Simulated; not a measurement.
# Changing one interface of Cd/AlN/Cd, part 4 of 6

What does a monolayer at the interface do to tunnelling in Cd/AlN/Cd? Both electrodes are Cd hcp(0001); the barrier is AlN zinc blende(111) (whole bilayers). In the first transport cell, after relaxation, the nearest pair of electrode and barrier is Cd–N at 2.76 Å, at a slant, at the lower face and Cd–Al at 3.12 Å, at a slant, at the upper one. Added layers are forced onto the same net, whatever their own spacing. All share a net of side 3.071 Å, which strains the lower electrode by +1.4 % and the barrier by -1.3 %, against typed lattice constants near PBE's. The first steps treat the bulk electrodes alone.

PBE DFT, plane waves, PAW files (the session's first sound run).

So far, transmission at the Fermi level (a spin, zone mean): step 4 (transmission over a wide range of energy, inserted clean, atomic planes in the …) 0.00720; step 5 (conductance on a fine mesh, inserted clean, atomic planes in the barrier 6) 0.00753.

## 6. Relaxation, 15 atoms, spin none, start network

This step: PBE DFT, plane waves, PAW files.

System of this step: Cd/1 monolayer of Ta/AlN/Cd. The cell holds 15 atoms: 8 Cd, 1 Ta, 3 N and 3 Al. Cell: a = 3.071 Å, b = 3.071 Å, c = 45.099 Å, α = 90.0°, β = 90.0°, γ = 120.0°. Vacuum lies along c.

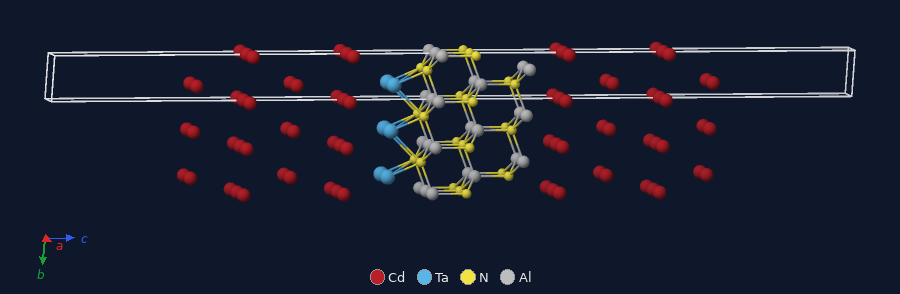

The cell of this step (cadmium red, tantalum blue, nitrogen yellow, aluminium light grey). 2×3×1 cells are drawn. Some periodic images of atoms are drawn too.

The new interface needs a relaxation of its own, since bond lengths at the faces set the dipole and the overlap. A short slab in vacuum serves: only the barrier and the layers next to it are taken over, and later cells can add or drop layers in the barrier's middle. The dipole correction removes the field that unlike faces would set up across the vacuum.

input.yaml

```yaml
crystal:
  lattice:
    - [3.071, 0.0, 0.0]
    - [-1.5355, 2.659564015, 0.0]
    - [0.0, 0.0, 45.0989683546]
  atoms:
    - { symbol: Cd, position: [0.33333333, 0.66666667, 0.1773876497] }
    - { symbol: Cd, position: [0.0, 0.0, 0.2399834263] }
    - { symbol: Cd, position: [0.33333333, 0.66666667, 0.302579203] }
    - { symbol: Cd, position: [0.0, 0.0, 0.3651749797] }
    - { symbol: Ta, position: [0.33333333, 0.66666667, 0.4239761246] }
    - { symbol: "N", position: [0.66666667, 0.33333333, 0.4617876845] }
    - { symbol: Al, position: [0.0, 0.0, 0.4759973073] }
    - { symbol: "N", position: [0.0, 0.0, 0.5186261757] }
    - { symbol: Al, position: [0.33333333, 0.66666667, 0.5328357985] }
    - { symbol: "N", position: [0.33333333, 0.66666667, 0.5754646668] }
    - { symbol: Al, position: [0.66666667, 0.33333333, 0.5896742896] }
    - { symbol: Cd, position: [0.0, 0.0, 0.6348250203] }
    - { symbol: Cd, position: [0.33333333, 0.66666667, 0.697420797] }
    - { symbol: Cd, position: [0.0, 0.0, 0.7600165737] }
    - { symbol: Cd, position: [0.33333333, 0.66666667, 0.8226123503] }
kpoints:
  mp_grid: { grid: [8, 8, 1] }
scf:
  occupations: { method: fermi_dirac, width: 0.1 }
  max_iter: 150
hamiltonian:
  xc: pbe
efield:
  axis: 3
  dipole_correction: true
relax:
  f_tol: 0.04
  max_steps: 60
output:
  forces: true
```

Started as:

```console
$ dft run input.yaml --threads 4 --pin off --max-ram 10240MiB --backend cpu --events-out ev --progress --plain --runs-dir out
```

Numbers of over 12 decimals in the logs are rounded to 6 here.

Log:

```text
[...]
Crystal: 15 atoms, lattice volume = 368.347 Å³
Basis set: ecut = 420 eV, 7171 PW (Γ), exchange–correlation on 48×48×640 points (8 copies of the dense FFT grid, shifted against one another)
Bands: 119, of which v1, the nominal top of the filled ones, is band 99 counted from 1 (98 counted from 0)
Symmetry: 6 space group operations
[...]
k-points: 10 of 64 (time reversal used)
[...]
SCF iter   1: F=—  HF=-78738.074720 eV  |F-HF|=—  |Δ(HF+E_count)|=         —  Δρ=7.53e-3  dr2=6.04e1  ethr=1.77e-3  p=0.047 e·Å  D=2.32e-2 V/Å  ΔV_dip=-1.05 eV  dr2_dipole=7.54e1  V_vac-E_F(+/−)=3.37/4.42 eV  ⟨swp⟩=7.6  Hψ=4922  notcnv=0  defer=31
[...]
SCF iter   7: F=-78737.580173 eV  HF=-78737.580191 eV  |F-HF|=1.76e-5  |Δ(HF+E_count)|=   1.67e-6  Δρ=3.67e-5  dr2=1.65e-5  ethr=2.03e-8  p=-0.007 e·Å  D=-3.32e-3 V/Å  ΔV_dip=0.15 eV  dr2_dipole=4.18e-6  V_vac-E_F(+/−)=3.91/3.76 eV  ⟨swp⟩=4.8  Hψ=3654  notcnv=0
[...]
SCF 1 converged in 7 iterations: F = -78737.580173 eV  dr2 = 1.65e-5
[...]
relax step   1: F+E_penalty+E_count = -78737.58017300 eV  Δ(F+E_penalty+E_count) = +0.000e0 eV  max|allowed force component| = 2.238e0 eV/Å  Δτ_max = 0.0000 Å  (7 SCF iters, dr2 threshold 4.00e-5 eV, accepted)
[...]
SCF iter   5: F=-78738.040636 eV  HF=-78738.040642 eV  |F-HF|=6.24e-6  |Δ(HF+E_count)|=   9.52e-7  Δρ=4.63e-5  dr2=1.19e-5  ethr=5.08e-8  p=-0.006 e·Å  D=-3.00e-3 V/Å  ΔV_dip=0.14 eV  dr2_dipole=4.81e-7  V_vac-E_F(+/−)=3.89/3.76 eV  ⟨swp⟩=3.0  Hψ=4534  notcnv=0
[...]
SCF 2 converged in 5 iterations: F = -78738.040636 eV  dr2 = 1.19e-5
relax step   2: F+E_penalty+E_count = -78738.04063600 eV  Δ(F+E_penalty+E_count) = -4.605e-1 eV  max|allowed force component| = 8.928e-1 eV/Å  Δτ_max = 0.1950 Å  (5 SCF iters, dr2 threshold 1.00e-4 eV, accepted)
SCF iter   1: F=—  HF=-78738.354122 eV  |F-HF|=—  |Δ(HF+E_count)|=         —  Δρ=8.52e-3  dr2=6.66e-1  ethr=2.56e-3  p=-0.006 e·Å  D=-3.00e-3 V/Å  ΔV_dip=0.14 eV  dr2_dipole=7.78e-2  V_vac-E_F(+/−)=3.90/3.76 eV  ⟨swp⟩=4.6  Hψ=3120  notcnv=0  defer=46
[...]
SCF iter   6: F=-78738.254909 eV  HF=-78738.254910 eV  |F-HF|=7.50e-7  |Δ(HF+E_count)|=   1.32e-6  Δρ=2.63e-5  dr2=2.84e-6  ethr=2.53e-8  p=-0.006 e·Å  D=-2.95e-3 V/Å  ΔV_dip=0.13 eV  dr2_dipole=1.81e-7  V_vac-E_F(+/−)=3.89/3.75 eV  ⟨swp⟩=4.4  Hψ=3669  notcnv=0
SCF 3 converged in 6 iterations: F = -78738.254909 eV  dr2 = 2.84e-6
relax step   3: F+E_penalty+E_count = -78738.25490922 eV  Δ(F+E_penalty+E_count) = -2.143e-1 eV  max|allowed force component| = 3.076e-1 eV/Å  Δτ_max = 0.1940 Å  (6 SCF iters, dr2 threshold 4.98e-5 eV, accepted)
[...]
relax step   4: F+E_penalty+E_count = -78738.29402831 eV  Δ(F+E_penalty+E_count) = -3.912e-2 eV  max|allowed force component| = 5.463e-2 eV/Å  Δτ_max = 0.1944 Å  (6 SCF iters, dr2 threshold 1.12e-5 eV, accepted)
[...]
relax step   5: F+E_penalty+E_count = -78738.30182191 eV  Δ(F+E_penalty+E_count) = -7.794e-3 eV  max|allowed force component| = 4.527e-2 eV/Å  Δτ_max = 0.2000 Å  (7 SCF iters, accepted)
SCF iter   1: F=—  HF=-78738.303461 eV  |F-HF|=—  |Δ(HF+E_count)|=         —  Δρ=6.39e-4  dr2=3.83e-3  ethr=5.17e-6  p=-0.003 e·Å  D=-1.66e-3 V/Å  ΔV_dip=0.08 eV  dr2_dipole=3.69e-4  V_vac-E_F(+/−)=3.94/3.87 eV  ⟨swp⟩=4.0  Hψ=2757  notcnv=0  defer=62
[...]
SCF iter   6: F=-78738.303400 eV  HF=-78738.303400 eV  |F-HF|=1.23e-8  |Δ(HF+E_count)|=   9.72e-8  Δρ=2.06e-6  dr2=2.41e-8  ethr=5.08e-11  p=-0.004 e·Å  D=-2.05e-3 V/Å  ΔV_dip=0.09 eV  dr2_dipole=2.14e-9  V_vac-E_F(+/−)=3.94/3.85 eV  ⟨swp⟩=4.3  Hψ=3860  notcnv=0
SCF 6 converged in 6 iterations: F = -78738.303400 eV  dr2 = 2.41e-8
relax step   6: F+E_penalty+E_count = -78738.30340020 eV  Δ(F+E_penalty+E_count) = -1.578e-3 eV  max|allowed force component| = 3.220e-2 eV/Å  Δτ_max = 0.0340 Å  (6 SCF iters, accepted)
SCF converged after 6 iterations
Free energy (F): -78738.303400 eV
[...]
Internal energy: -78738.187797 eV  (E = F + TS)
E sigma→0 (E₀):  -78738.245599 eV
Entropy (-TS):   -0.115603 eV (-7.707 meV/atom)
Fermi energy:    8.323116 eV
Dipole field:    D = -0.002006 V/Å  (p = -0.004084 e·Å, saw-weighted, corrected)
Work function:   Φ+ = 3.9388 eV   Φ− = 3.8484 eV
[...]
--- Forces (eV/Å), atoms counted from 1 ---
  atom   1  Cd    -0.00000000    -0.00000000    -0.00408694
  atom   2  Cd     0.00000000     0.00000000    -0.00499297
  atom   3  Cd    -0.00000000    -0.00000000     0.03219998
  atom   4  Cd     0.00000000     0.00000000    -0.00270099
  atom   5  Ta    -0.00000000    -0.00000000    -0.01182463
  atom   6  N     -0.00000000    -0.00000000     0.00545292
  atom   7  Al     0.00000000     0.00000000    -0.00788967
  atom   8  N     -0.00000000    -0.00000000    -0.00702369
  atom   9  Al     0.00000000     0.00000000     0.01052692
  atom  10  N     -0.00000000    -0.00000000     0.00355524
  atom  11  Al     0.00000000     0.00000000    -0.00626818
  atom  12  Cd     0.00000000     0.00000000    -0.00130085
  atom  13  Cd    -0.00000000    -0.00000000    -0.00346967
  atom  14  Cd     0.00000000     0.00000000    -0.00191618
  atom  15  Cd    -0.00000000    -0.00000000    -0.00019100
  max |Σ_I F_I| component: 7.03e-5 eV/Å
--- Relaxed structure (6 steps of the walk, 6 accepted, 0 SCFs on fresh bases) ---
  F+E_penalty+E_count = -78738.30340020 eV   max|allowed force component| = 3.220e-2 eV/Å
  atoms:
    - { symbol: Cd, position: [0.333333, 0.666667, 0.189275] }
    - { symbol: Cd, position: [4.2062678593234625e-17, -1.2335811476632922e-17, 0.251444] }
    - { symbol: Cd, position: [0.333333, 0.666667, 0.309055] }
    - { symbol: Cd, position: [3.097208514444181e-17, -1.2335811476632908e-17, 0.366432] }
    - { symbol: Ta, position: [0.333333, 0.666667, 0.420697] }
    - { symbol: N, position: [0.666667, 0.333333, 0.456111] }
    - { symbol: Al, position: [2.59943149620199e-17, -1.2335811476632915e-17, 0.472675] }
    - { symbol: N, position: [2.4244558893897226e-17, -1.2335811476632915e-17, 0.513694] }
    - { symbol: Al, position: [0.333333, 0.666667, 0.529376] }
    - { symbol: N, position: [0.333333, 0.666667, 0.570597] }
    - { symbol: Al, position: [0.666667, 0.333333, 0.586870] }
[...]
- { symbol: Cd, position: [0.333333, 0.666667, 0.697882] }
    - { symbol: Cd, position: [2.508187884158123e-17, -1.233581147663292e-17, 0.755854] }
    - { symbol: Cd, position: [0.333333, 0.666667, 0.817267] }
```

Elapsed: 78 s, on 4 threads of Intel Xeon at 2.50GHz (Skylake/Cascade Lake), shared host; peak memory 1.3 GiB.

This run has no spin polarisation although its electron count is odd.

The steps of the relaxation:

```
step  energy less that of the first step (eV)  largest force component (eV/Å)
   1                                   0.0000                          2.2377
   2                                  -0.4605                          0.8928
   3                                  -0.6747                          0.3076
   4                                  -0.7139                          0.0546
   5                                  -0.7216                          0.0453
   6                                  -0.7232                          0.0322
```

Forces are held to the 6 operations that the run works with; a distortion that breaks them can't arise in this run.

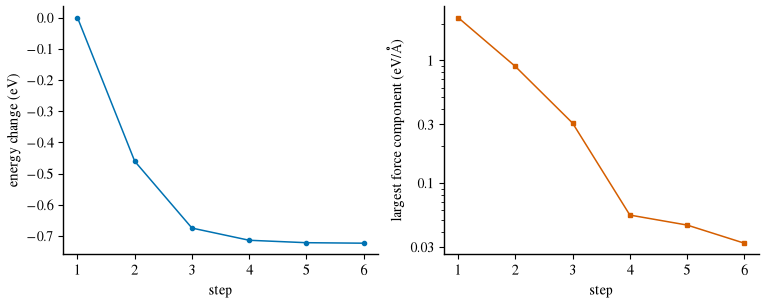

Energy and largest force along the relaxation.

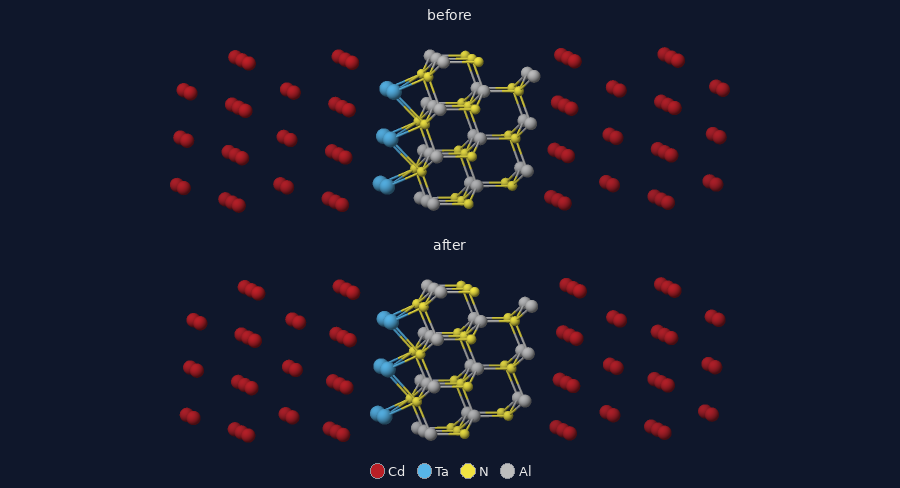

The structure before and after the relaxation, drawn at the same scale.

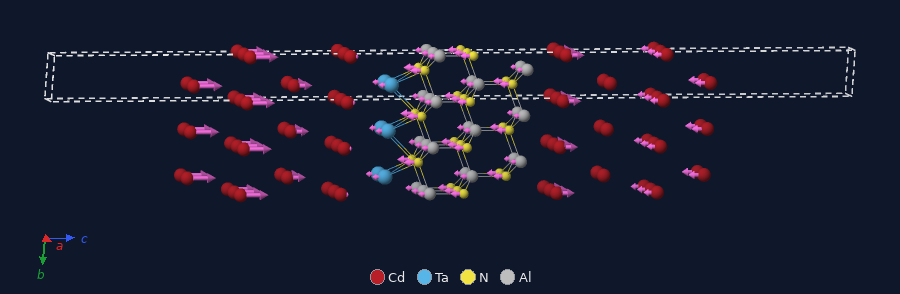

Displacements in the relaxation, exaggerated; the longest in the cell stands for 0.54 Å. 2×3×1 cells are drawn. Some periodic images of atoms are drawn too.

The atoms that moved most (Å):

```
atom     dx     dy      dz  length
 Cd1  0.000  0.000   0.536   0.536
 Cd2  0.000  0.000   0.517   0.517
 Cd3  0.000  0.000   0.292   0.292
Cd12  0.000  0.000   0.284   0.284
  N6  0.000  0.000  -0.256   0.256
Cd15  0.000  0.000  -0.241   0.241
  N8  0.000  0.000  -0.222   0.222
 N10  0.000  0.000  -0.220   0.220
```

Numbers from this step:

| Property | Result |
| --- | --- |
| free energy | -78738.3034 eV |
| Fermi energy | 8.323 eV |

The largest force component on a free atom ends at 0.032 eV/Å. At one or more of this run's solves the program warned of density in the dipole ramp over its bound, where dipole, forces and levels can be off.

(Continued in part 5 of 6.)

[Logs are printed without paths, hosts, clocks, repeated set-up lines and the standing remarks that a program may print on its own settings, such as how far it seeks lower states.]

[Hosts, paths, dates, database ids (printed as entryN), source tags and the programs' standing remarks are cut or masked in the printed files.]
